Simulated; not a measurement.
**Run report: EuCo₂P₂, geometry relaxation (part 1 of 2)**

The run: geometry relaxation of EuCo₂P₂ (10 atoms in the cell). Method and program: DFT PBE+U, scalar-relativistic, plane waves, PAW, Ueff = 6 eV on Eu f, spin-polarised.

Figures and captions count atoms from 1; the log counts them from 0 in places.

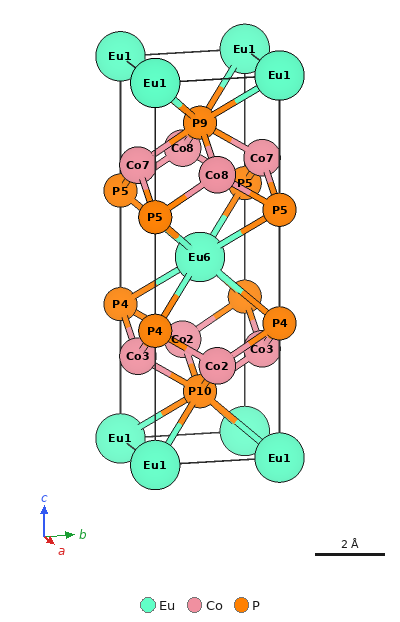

Fig. 1: The structure as given in the input (ball-and-stick view of the cell of the calculation, seen slightly off an axis; atoms are numbered from 1 in the order of the input).

## Input
```yaml
crystal:
  lattice:
    - [3.7655163228, 0.0, 0.0]
    - [0.0, 3.7655163228, 0.0]
    - [0.0, 0.0, 11.414868583]
  atoms:
    - { symbol: Eu, position: [0.0, 0.0, 0.0], spin: 7.59 }
    - { symbol: Co, position: [0.0, 0.5, 0.25], spin: 0.42 }
    - { symbol: Co, position: [0.5, 0.0, 0.25], spin: 0.42 }
    - { symbol: P, position: [0.0, 0.0, 0.351413404] }
    - { symbol: P, position: [0.0, 0.0, 0.648586596] }
    - { symbol: Eu, position: [0.5, 0.5, 0.5], spin: -7.59 }
    - { symbol: Co, position: [0.5, 1.0, 0.75], spin: -0.42 }
    - { symbol: Co, position: [1.0, 0.5, 0.75], spin: -0.42 }
    - { symbol: P, position: [0.5, 0.5, 0.851413404] }
    - { symbol: P, position: [0.5, 0.5, 1.148586596] }
basis:
  ecutwfc: 420
  ecutrho_ratio: 4
kpoints:
  mp_grid: { grid: [10, 10, 4] }
hamiltonian:
  xc: pbe
  hubbard: { sites: [{ species: Eu, l: f, u_eff: 6.0 }] }
scf:
  occupations: { method: gaussian, width: 0.05 }
  lower_state_search: "off"
output:
  forces: true
  stress: true
  eigenvalues: true
  populations: true
magnetization:
  spin_polarized: true
relax:
  f_tol: 0.01
  max_steps: 30
  cell: { stress_tol: 0.05 }
checkpoint:
  read: start.run
  write: ck
  compress: false
  write_wavefunctions: false
  write_every: 100000
```

Machine: 8 threads of Arm Neoverse V1, 24 GiB of memory available, shared host.

Launch command:
```bash
dft run input.yaml --threads 8 --pin off --max-ram 22528MiB --backend cpu --events-out ev --progress --plain --runs-dir out
```

## The program's output
```
Warning: checkpoint.read: spin seed differs: saved ac671764cd22…, current bba8ff8ab5ee…; the loaded state replaces the seed-built initial guess (but the starting_ns of a DFT+U solve that opens without the state's occupation matrices), so the run may converge into the producing seed's basin, or, where the symmetry group that follows from this deck's starting moments and starting_ns does not hold the saved magnetisation, lose that magnetisation at its first build. Where atoms have moved since the state was saved, this difference can also decide whether moments are moved with them. A self-consistent run of this deck without the state starts from its starting moments and, under a DFT+U term, its starting_ns
Eu: projections on atomic orbitals take those of the free atom [Kr 4d10] 4f7 5s2 5p6 5d0 6s2, of charge +0.00 (hamiltonian.pseudopotentials.projection_atoms); the dataset's partial waves leave at most 1.0e-3 of an orbital's norm unspanned inside its sphere
Co: projections on atomic orbitals take those of the free atom [Ne] 3s2 3p6 3d7 4s2, of charge +0.00 (hamiltonian.pseudopotentials.projection_atoms); the dataset's partial waves leave at most 1.4e-6 of an orbital's norm unspanned inside its sphere
P: projections on atomic orbitals take those of the free atom [Ne] 3s2 3p3, of charge +0.00 (hamiltonian.pseudopotentials.projection_atoms); the dataset's partial waves leave at most 1.0e-7 of an orbital's norm unspanned inside its sphere
Engine: dft, aarch64-unknown-linux-gnu
Pseudopotentials: kind: paw
Pseudopotential: Eu, paw, valence charge 17, recommended cutoff 420 eV (normal), Eu.paw
Pseudopotential: Co, paw, valence charge 17, recommended cutoff 420 eV (normal), Co.paw
Pseudopotential: P, paw, valence charge 5, recommended cutoff 420 eV (normal), P.paw
Functional definition: PBE
  parameter kappa = 0.804
  parameter beta = 0.06672455060314922
  exchange = pbe_x(kappa = kappa, mu = beta*pi^2/3)
  correlation = pbe_c(beta = beta)
Crystal: 10 atoms, lattice volume = 161.853 Å³
Basis set: ecut = 420 eV, 3143 PW (Γ), exchange–correlation on 54×54×160 points (8 copies of the dense FFT grid, shifted against one another)
Bands: 84, of which v1, the nominal top of the filled ones, is band 61 counted from 1 (60 counted from 0)
Symmetry: 8 space group operations
Space group: P4mm (ITA 99), of the structure as read, at distance tolerance 5.4e-5 Å
Magnetic group: BNS 99.170 (UNI 830), of the structure as read, at distance tolerance 5.4e-5 Å
k-points: 63 of 400 (time reversal used)
Non-local potential: Eu, projectors of the file, l = 0: 3, l = 1: 2, l = 2: 2, l = 3: 3
Non-local potential: Co, projectors of the file, l = 0: 3, l = 1: 2, l = 2: 3, l = 3: 1
Non-local potential: P, projectors of the file, l = 0: 2, l = 1: 2, l = 2: 2
PAW form: soft (Blöchl's): semilocal exchange-correlation on the pseudo side does not see the compensation charge
PAW one-centre angular grid: Eu, 590 points (default); XC on 64 Gauss nodes
PAW one-centre angular grid: Co, 590 points (default); XC on 64 Gauss nodes
PAW one-centre angular grid: P, 110 points (default); XC on 64 Gauss nodes
Initial density: read from a saved state, or passed on in memory by an earlier SCF of this step, an earlier step, the calling program or the single point that the run made first
Stability of the state it starts from, as read at its close in the collinear treatment: not read negative (Ritz values of 1 − χ₀K, real part plus size of imaginary part, from 0.54 to 0.55, by its mixing steps under the symmetry group of the SCF that read it); its run was given moments
Starting moments: Σ|m| = 16.86 μB on 6 of 10 sites; this step starts from the density that it was given
Initial wavefunctions: pseudopotential atomic-orbital guess
Functional: x = pbe(κ = 0.804, μ = 0.2195149727645171), c = pbe(β = 0.06672455060314922)
the translation (0.5, 0.5, 0.5) carries every atom to within crystal.symmetry.tolerance of an atom of its element with the starting moment reversed, but both spin channels are solved: the run starts from a saved state that isn't shown to keep it, or this solve from the single point that its walk made first
iter 1 solved again at ethr=6.33e-7 eV; its pass at ethr=3.10e-3 eV (dr2=7.72e-4 eV) is discarded
SCF iter   1: F=—  HF=-41068.597961 eV  |F-HF|=—  |Δ(HF+E_count)|=         —  Δρ=1.08e-3 (↑1.07e-3 ↓1.08e-3)  dr2=4.40e-4  dr2_m=1.57e-3  M=0.000 μB ∫|m|=15.927 μB  β_m=0.30  ethr=6.33e-7  ⟨swp⟩=5.3  Hψ=80996  notcnv=0  defer=4
preconditioner: auto → Kerker (q_TF=auto, 2.603 Å⁻¹)  [metal: Δε(μ)=0.009 eV  Ē_g=9.864 eV  σ=0.050 eV  W_gap=0.10  n_scr=48 (ndim 8)  ℏωp=27.1 eV  f_vac=0.000  D(μ)=4.09/eV (n_scr^D=26)]
spin=Collinear: Kerker preconditioning applied to the charge; magnetization (m = ρ↑ − ρ↓) channel mixes plain (no charge-response kernel on spin).
SCF iter   2: F=—  HF=-41068.598047 eV  |F-HF|=—  |Δ(HF+E_count)|=   8.59e-5  Δρ=8.52e-4 (↑8.52e-4 ↓8.50e-4)  dr2=2.08e-4  dr2_m=1.02e-3  M=-0.000 μB ∫|m|=15.920 μB  β_m=0.65  ethr=3.61e-7  ⟨swp⟩=2.2  Hψ=13878  notcnv=0  defer=4
SCF iter   3: F=—  HF=-41068.598513 eV  |F-HF|=—  |Δ(HF+E_count)|=   4.66e-4  Δρ=1.00e-3 (↑9.81e-4 ↓1.00e-3)  dr2=3.27e-3  dr2_m=4.19e-4  M=0.000 μB ∫|m|=15.904 μB  β_m=0.20  ethr=1.71e-7  ⟨swp⟩=2.0  Hψ=18329  notcnv=0  defer=3  recentre
SCF iter   4: F=—  HF=-41068.598168 eV  |F-HF|=—  |Δ(HF+E_count)|=   3.45e-4  Δρ=5.95e-4 (↑5.95e-4 ↓5.74e-4)  dr2=8.95e-5  dr2_m=4.83e-4  M=-0.000 μB ∫|m|=15.910 μB  β_m=0.42  ethr=1.71e-7  ⟨swp⟩=2.0  Hψ=18275  notcnv=0  defer=3
SCF iter   5: F=—  HF=-41068.598255 eV  |F-HF|=—  |Δ(HF+E_count)|=   8.69e-5  Δρ=9.23e-5 (↑5.67e-5 ↓9.23e-5)  dr2=2.44e-5  dr2_m=3.31e-6  M=0.001 μB ∫|m|=15.886 μB  β_m=0.53  ethr=7.33e-8  ⟨swp⟩=2.0  Hψ=17842  notcnv=0  defer=3
SCF iter   6: F=—  HF=-41068.598259 eV  |F-HF|=—  |Δ(HF+E_count)|=   3.62e-6  Δρ=1.11e-4 (↑1.11e-4 ↓7.40e-5)  dr2=6.37e-5  dr2_m=1.91e-6  M=-0.001 μB ∫|m|=15.886 μB  β_m=0.48  ethr=2.00e-8  ⟨swp⟩=2.1  Hψ=14715  notcnv=0  defer=3
SCF iter   7: F=—  HF=-41068.598258 eV  |F-HF|=—  |Δ(HF+E_count)|=   7.42e-7  Δρ=2.64e-5 (↑2.64e-5 ↓1.62e-5)  dr2=1.57e-6  dr2_m=3.08e-7  M=-0.000 μB ∫|m|=15.885 μB  β_m=0.74  ethr=2.00e-8  ⟨swp⟩=1.2  Hψ=10678  notcnv=0  defer=3
SCF iter   8: F=—  HF=-41068.598258 eV  |F-HF|=—  |Δ(HF+E_count)|=   4.03e-7  Δρ=9.98e-6 (↑9.44e-6 ↓9.98e-6)  dr2=4.60e-7  dr2_m=2.62e-8  M=0.000 μB ∫|m|=15.885 μB  β_m=0.77  ethr=1.29e-9  ⟨swp⟩=2.2  Hψ=16892  notcnv=0  defer=3
SCF iter   9: F=-41068.598258 eV  HF=-41068.598258 eV  |F-HF|=5.28e-8  |Δ(HF+E_count)|=   1.24e-8  Δρ=2.78e-6 (↑2.78e-6 ↓2.06e-6)  dr2=5.73e-8  dr2_m=8.85e-10  M=-0.000 μB ∫|m|=15.885 μB  ethr=8.20e-11  ⟨swp⟩=7.1  Hψ=53649  notcnv=0
SCF 1 converged in 9 iterations: F = -41068.598258 eV  dr2 = 5.73e-8
  greatest PAW one-centre occupation: 1.000 electrons in one spin orbital (limit 2), on the Co atom at site 1 (counted from 0), in its partial waves of l = 1
relax step   1: F+E_penalty+E_count = -41068.59825814 eV  Δ(F+E_penalty+E_count) = +0.000e0 eV  max|allowed force component| = 3.807e-2 eV/Å  Δτ_max = 0.0000 Å  P = -0.056 GPa  Ω = 161.853 Å³  (9 SCF iters, dr2 threshold 1.00e-7 eV, accepted)
Crystal: 10 atoms, lattice volume = 161.770 Å³
Initial density: handed on by an earlier stage of this run
Initial wavefunctions: those handed on with the density
the translation (0.5, 0.5, 0.5) carries every atom to within crystal.symmetry.tolerance of an atom of its element with the starting moment reversed, but both spin channels are solved: the run starts from a saved state that isn't shown to keep it, or this solve from the single point that its walk made first
iter 1 solved again at ethr=3.64e-7 eV; its pass at ethr=3.10e-3 eV (dr2=4.45e-4 eV) is discarded
SCF iter   1: F=—  HF=-41068.597823 eV  |F-HF|=—  |Δ(HF+E_count)|=         —  Δρ=1.15e-3 (↑1.15e-3 ↓1.15e-3)  dr2=4.24e-4  dr2_m=1.86e-3  M=-0.000 μB ∫|m|=15.876 μB  β_m=0.30  ethr=3.64e-7  ⟨swp⟩=3.0  Hψ=49297  notcnv=0
preconditioner: auto → Kerker (q_TF=auto, 2.603 Å⁻¹)  [metal: Δε(μ)=0.005 eV  Ē_g=9.864 eV  σ=0.050 eV  W_gap=0.06  n_scr=48 (ndim 8)  ℏωp=27.1 eV  f_vac=0.000  D(μ)=4.39/eV (n_scr^D=28)]
spin=Collinear: Kerker preconditioning applied to the charge; magnetization (m = ρ↑ − ρ↓) channel mixes plain (no charge-response kernel on spin).
SCF iter   2: F=—  HF=-41068.598287 eV  |F-HF|=—  |Δ(HF+E_count)|=   4.64e-4  Δρ=8.24e-4 (↑8.21e-4 ↓8.24e-4)  dr2=1.35e-4  dr2_m=9.72e-4  M=0.000 μB ∫|m|=15.874 μB  β_m=0.60  ethr=3.48e-7  ⟨swp⟩=2.0  Hψ=12516  notcnv=0
SCF iter   3: F=—  HF=-41068.598974 eV  |F-HF|=—  |Δ(HF+E_count)|=   6.87e-4  Δρ=7.51e-4 (↑7.51e-4 ↓7.23e-4)  dr2=2.33e-3  dr2_m=1.19e-4  M=-0.000 μB ∫|m|=15.870 μB  β_m=0.36  ethr=1.10e-7  ⟨swp⟩=2.1  Hψ=18483  notcnv=0  recentre
SCF iter   4: F=—  HF=-41068.598781 eV  |F-HF|=—  |Δ(HF+E_count)|=   1.93e-4  Δρ=2.07e-4 (↑1.87e-4 ↓2.07e-4)  dr2=2.08e-5  dr2_m=5.37e-5  M=0.000 μB ∫|m|=15.870 μB  β_m=0.73  ethr=1.10e-7  ⟨swp⟩=2.0  Hψ=18670  notcnv=0
SCF iter   5: F=—  HF=-41068.598820 eV  |F-HF|=—  |Δ(HF+E_count)|=   3.88e-5  Δρ=2.71e-4 (↑2.71e-4 ↓1.87e-4)  dr2=4.42e-4  dr2_m=5.50e-6  M=-0.003 μB ∫|m|=15.867 μB  β_m=0.51  ethr=1.71e-8  ⟨swp⟩=2.1  Hψ=19262  notcnv=0  recentre
SCF iter   6: F=—  HF=-41068.598807 eV  |F-HF|=—  |Δ(HF+E_count)|=   1.27e-5  Δρ=7.17e-5 (↑5.49e-5 ↓7.17e-5)  dr2=1.79e-5  dr2_m=1.16e-6  M=0.000 μB ∫|m|=15.866 μB  β_m=0.54  ethr=1.71e-8  ⟨swp⟩=2.0  Hψ=16641  notcnv=0
SCF iter   7: F=—  HF=-41068.598805 eV  |F-HF|=—  |Δ(HF+E_count)|=   1.38e-6  Δρ=1.02e-5 (↑9.85e-6 ↓1.02e-5)  dr2=2.72e-7  dr2_m=1.07e-7  M=-0.000 μB ∫|m|=15.866 μB  β_m=0.75  ethr=1.47e-8  ⟨swp⟩=1.9  Hψ=12190  notcnv=0
SCF iter   8: F=—  HF=-41068.598806 eV  |F-HF|=—  |Δ(HF+E_count)|=   4.16e-8  Δρ=5.52e-6 (↑5.22e-6 ↓5.52e-6)  dr2=1.08e-7  dr2_m=2.08e-8  M=0.000 μB ∫|m|=15.865 μB  β_m=0.61  ethr=7.42e-11  ⟨swp⟩=13.4  Hψ=65923  notcnv=0
iter 9 did not close the SCF: its close was put off until two iterations running show no level that it waits for move by more than its bar (scf_convergence_deferred on its scf_iter line)
SCF iter   9: F=-41068.598805 eV  HF=-41068.598805 eV  |F-HF|=1.31e-8  |Δ(HF+E_count)|=   3.63e-8  Δρ=1.70e-6 (↑1.70e-6 ↓1.54e-6)  dr2=1.97e-8  dr2_m=4.30e-10  M=-0.000 μB ∫|m|=15.865 μB  β_m=0.68  ethr=7.42e-11  ⟨swp⟩=5.3  Hψ=36429  notcnv=0
SCF iter  10: F=-41068.598805 eV  HF=-41068.598805 eV  |F-HF|=2.58e-9  |Δ(HF+E_count)|=  1.82e-10  Δρ=7.55e-7 (↑5.83e-7 ↓7.55e-7)  dr2=4.27e-9  dr2_m=1.82e-10  M=-0.000 μB ∫|m|=15.865 μB  ethr=1.62e-11  ⟨swp⟩=3.0  Hψ=29102  notcnv=0
SCF 2 converged in 10 iterations: F = -41068.598805 eV  dr2 = 4.27e-9
[... from here on the iterations of each SCF are left out, up to the last one ...]
relax step   2: F+E_penalty+E_count = -41068.59880547 eV  Δ(F+E_penalty+E_count) = -5.473e-4 eV  max|allowed force component| = 1.607e-2 eV/Å  Δτ_max = 0.0021 Å  P = -0.010 GPa  Ω = 161.770 Å³  energy of the carried Pulay correction = +4.977e-5 eV  (10 SCF iters, dr2 threshold 9.06e-8 eV, accepted)
Crystal: 10 atoms, lattice volume = 161.868 Å³
the translation (0.5, 0.5, 0.5) carries every atom to within crystal.symmetry.tolerance of an atom of its element with the starting moment reversed, but both spin channels are solved: the run starts from a saved state that isn't shown to keep it, or this solve from the single point that its walk made first
preconditioner: auto → Kerker (q_TF=auto, 2.603 Å⁻¹)  [metal: Δε(μ)=0.004 eV  Ē_g=9.863 eV  σ=0.050 eV  W_gap=0.05  n_scr=48 (ndim 8)  ℏωp=27.1 eV  f_vac=0.000  D(μ)=4.57/eV (n_scr^D=28)]
spin=Collinear: Kerker preconditioning applied to the charge; magnetization (m = ρ↑ − ρ↓) channel mixes plain (no charge-response kernel on spin).
SCF 3 converged in 11 iterations: F = -41068.598922 eV  dr2 = 1.39e-9
relax step   3: F+E_penalty+E_count = -41068.59892245 eV  Δ(F+E_penalty+E_count) = -1.170e-4 eV  max|allowed force component| = 3.335e-3 eV/Å  Δτ_max = 0.0010 Å  P = -0.018 GPa  Ω = 161.868 Å³  energy of the carried Pulay correction = -9.126e-6 eV  (11 SCF iters, dr2 threshold 2.09e-8 eV, accepted)
Crystal: 10 atoms, lattice volume = 161.806 Å³
the translation (0.5, 0.5, 0.5) carries every atom to within crystal.symmetry.tolerance of an atom of its element with the starting moment reversed, but both spin channels are solved: the run starts from a saved state that isn't shown to keep it, or this solve from the single point that its walk made first
preconditioner: auto → Kerker (q_TF=auto, 2.603 Å⁻¹)  [metal: Δε(μ)=0.005 eV  Ē_g=9.864 eV  σ=0.050 eV  W_gap=0.06  n_scr=48 (ndim 8)  ℏωp=27.1 eV  f_vac=0.000  D(μ)=4.62/eV (n_scr^D=28)]
spin=Collinear: Kerker preconditioning applied to the charge; magnetization (m = ρ↑ − ρ↓) channel mixes plain (no charge-response kernel on spin).
SCF 4 converged in 12 iterations: F = -41068.598967 eV  dr2 = 2.21e-12
relax step   4: F+E_penalty+E_count = -41068.59896675 eV  Δ(F+E_penalty+E_count) = -4.430e-5 eV  max|allowed force component| = 6.824e-4 eV/Å  Δτ_max = 0.0006 Å  P = +0.007 GPa  Ω = 161.806 Å³  energy of the carried Pulay correction = +2.829e-5 eV  (12 SCF iters, accepted)
Crystal: 10 atoms, lattice volume = 161.819 Å³
the translation (0.5, 0.5, 0.5) carries every atom to within crystal.symmetry.tolerance of an atom of its element with the starting moment reversed, but both spin channels are solved: the run starts from a saved state that isn't shown to keep it, or this solve from the single point that its walk made first
preconditioner: auto → Kerker (q_TF=auto, 2.603 Å⁻¹)  [metal: Δε(μ)=0.005 eV  Ē_g=9.864 eV  σ=0.050 eV  W_gap=0.06  n_scr=48 (ndim 8)  ℏωp=27.1 eV  f_vac=0.000  D(μ)=4.60/eV (n_scr^D=28)]
spin=Collinear: Kerker preconditioning applied to the charge; magnetization (m = ρ↑ − ρ↓) channel mixes plain (no charge-response kernel on spin).
SCF 5 converged in 9 iterations: F = -41068.598959 eV  dr2 = 6.66e-12
  greatest PAW one-centre occupation: 1.000 electrons in one spin orbital (limit 2), on the Co atom at site 6 (counted from 0), in its partial waves of l = 1
relax step   5: F+E_penalty+E_count = -41068.59895914 eV  Δ(F+E_penalty+E_count) = +7.614e-6 eV  max|allowed force component| = 1.658e-4 eV/Å  Δτ_max = 0.0001 Å  P = -0.000 GPa  Ω = 161.819 Å³  energy of the carried Pulay correction = +2.030e-5 eV  (9 SCF iters, accepted)
Initial wavefunctions: pseudopotential atomic-orbital guess (no wavefunctions were taken with the density)
the translation (0.5, 0.5, 0.5) carries every atom to within crystal.symmetry.tolerance of an atom of its element with the starting moment reversed, but both spin channels are solved: the run starts from a saved state that isn't shown to keep it, or this solve from the single point that its walk made first
iter 1 solved again at ethr=5.90e-7 eV; its pass at ethr=3.10e-3 eV (dr2=7.20e-4 eV) is discarded
SCF iter   1: F=—  HF=-41068.598816 eV  |F-HF|=—  |Δ(HF+E_count)|=         —  Δρ=4.96e-5 (↑4.96e-5 ↓4.96e-5)  dr2=3.03e-7  dr2_m=4.77e-7  M=0.000 μB ∫|m|=15.848 μB  β_m=0.30  ethr=5.90e-7  ⟨swp⟩=5.2  Hψ=80112  notcnv=0  defer=2
eigensolver tolerance schedule: the retry pair's looser diagonalisation over-reported the residual by 2378.67 of it (diagonalisation noise at 0.83 of the residual, at the tolerance the schedule requests for it); recorded, not acted on — ethr = c·dr2/N_el stays at c = 1.0e-1
spin=Collinear: Kerker preconditioning applied to the charge; magnetization (m = ρ↑ − ρ↓) channel mixes plain (no charge-response kernel on spin).
SCF iter   2: F=—  HF=-41068.598868 eV  |F-HF|=—  |Δ(HF+E_count)|=   5.18e-5  Δρ=3.49e-5 (↑3.49e-5 ↓3.49e-5)  dr2=1.53e-7  dr2_m=2.34e-7  M=0.000 μB ∫|m|=15.848 μB  β_m=0.65  ethr=2.48e-10  ⟨swp⟩=3.4  Hψ=25920  notcnv=0  defer=1
SCF iter   3: F=—  HF=-41068.598936 eV  |F-HF|=—  |Δ(HF+E_count)|=   6.80e-5  Δρ=9.45e-6 (↑8.68e-6 ↓9.45e-6)  dr2=3.76e-7  dr2_m=1.50e-9  M=-0.000 μB ∫|m|=15.848 μB  β_m=0.43  ethr=1.25e-10  ⟨swp⟩=2.0  Hψ=15973  notcnv=0  defer=1
SCF iter   4: F=—  HF=-41068.598936 eV  |F-HF|=—  |Δ(HF+E_count)|=   4.35e-8  Δρ=7.52e-7 (↑7.52e-7 ↓7.48e-7)  dr2=2.16e-9  dr2_m=6.91e-11  M=0.000 μB ∫|m|=15.848 μB  β_m=0.38  ethr=1.25e-10  ⟨swp⟩=2.0  Hψ=13491  notcnv=0  defer=1
SCF iter   5: F=—  HF=-41068.598936 eV  |F-HF|=—  |Δ(HF+E_count)|=   2.81e-9  Δρ=6.90e-7 (↑6.90e-7 ↓5.67e-7)  dr2=2.65e-9  dr2_m=5.88e-11  M=-0.000 μB ∫|m|=15.848 μB  β_m=0.38  ethr=1.77e-12  ⟨swp⟩=2.0  Hψ=18274  notcnv=0  defer=1
SCF iter   6: F=-41068.598936 eV  HF=-41068.598936 eV  |F-HF|=7.49e-10  |Δ(HF+E_count)|=  8.59e-10  Δρ=2.46e-7 (↑2.24e-7 ↓2.46e-7)  dr2=7.49e-11  dr2_m=2.79e-11  M=0.000 μB ∫|m|=15.848 μB  ethr=1.00e-12  ⟨swp⟩=7.8  Hψ=52978  notcnv=0
SCF 6 converged in 6 iterations: F = -41068.598936 eV  dr2 = 7.49e-11
relax step   6: F+E_penalty+E_count = -41068.59893574 eV  Δ(F+E_penalty+E_count) = +2.340e-5 eV  max|allowed force component| = 1.657e-4 eV/Å  Δτ_max = 0.0000 Å  P = -0.000 GPa  Ω = 161.819 Å³  stress off target by 4.10e-3 GPa  SCF on the basis re-selected at this cell (its energy is not comparable with the rows above)  (6 SCF iters)
```

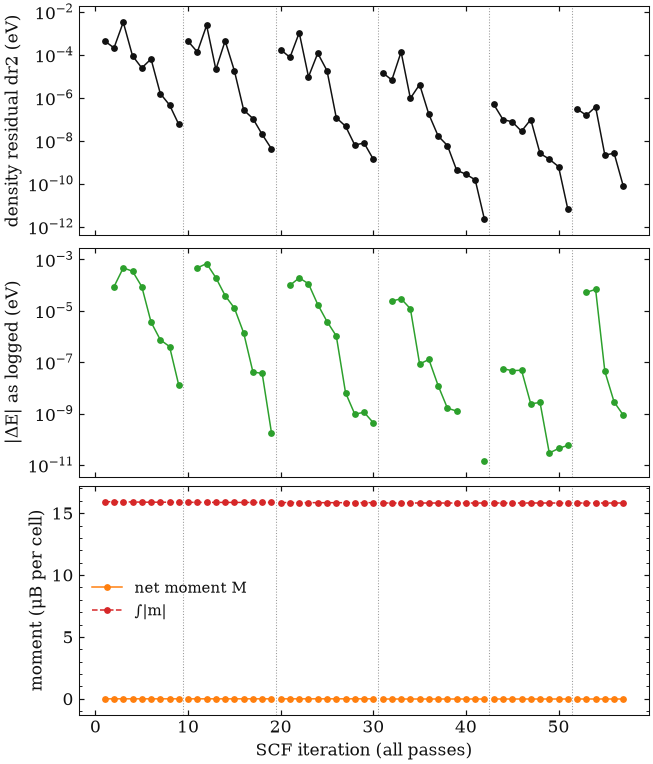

Fig. 2: Convergence of the self-consistent field: density residual dr2, size of the energy change and magnetic moment against the SCF iteration. The dotted lines part the SCF passes of the relaxation: geometry steps, rejected trials and re-solves on a re-selected basis. The 6 passes take 6 to 12 iterations each, 57 in all. The net moment stays at 0.0 μB per cell.

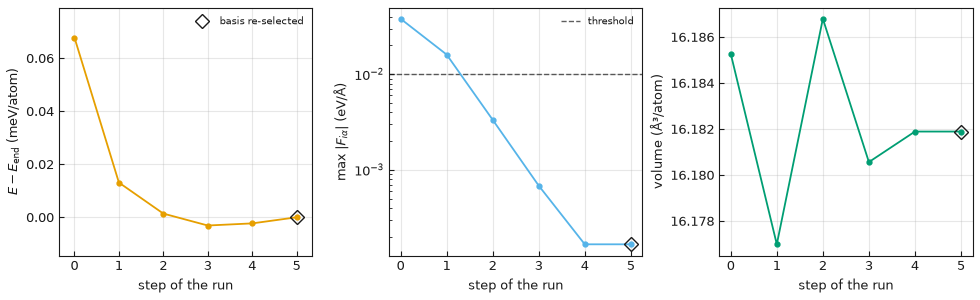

Fig. 3: Progress of the relaxation, step by step (the first geometry is step 0 here and step 1 in the log). No atom moves by more than 0.005 Å relative to the cell. The space group stays I4/mmm (No. 139). After 4 geometry steps the energy has fallen by 0.1 meV per atom. Largest force component: 0.038 eV/Å at the start, 0.00017 eV/Å at the end. The pressure goes from −0.06 to 0.00 GPa. A last SCF at the same geometry on a re-selected plane-wave basis shifts the energy by +0.0 meV per atom. (Atoms are counted from 1 in the order of the input.)

Timing: the PBE+U cell relaxation behind this (10 atoms in its input) took 4.6 min (wall time) on 8 threads of Arm Neoverse V1. The machine was shared, so the time is rough. The program was a development build.
